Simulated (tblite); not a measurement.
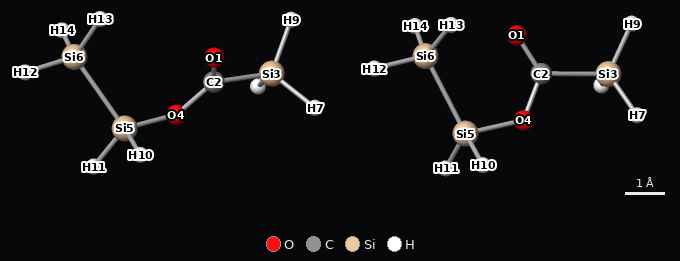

Two geometries of CH₈O₂Si₃, drawn at one scale. One is the start of a relaxation, the other its converged end. A ball-and-stick model, seen at a tilt.

The calculation used GFN2-xTB geometry optimisation, gas phase (tblite). 

Q: Which geometry has the lower energy?

A: The right one is the relaxed one. An O atom moves most after the best rigid fit: 1.55 Å. By element the largest moves are O 1.55 Å, H 0.60 Å, C 0.49 Å, Si 0.30 Å. Some distances before and after: O–Si 3.643 → 2.637 Å, C–O 1.356 → 1.315 Å, H–Si 1.499 → 1.462 Å, O–Si 1.667 → 1.695 Å. Among the angles between lasting bonds that change: Si–Si–H 108.7° → 120.4°, O–Si–H 110.0° → 98.7°, O–C–Si 116.3° → 125.2°. Among other motions, groups turn about O–Si by about 55°, C–Si by about 55°. After 135 geometry steps the energy has fallen by 8.91 kcal/mol. The run took 0.76 s on 1 thread of Arm Neoverse V2 (shared host).
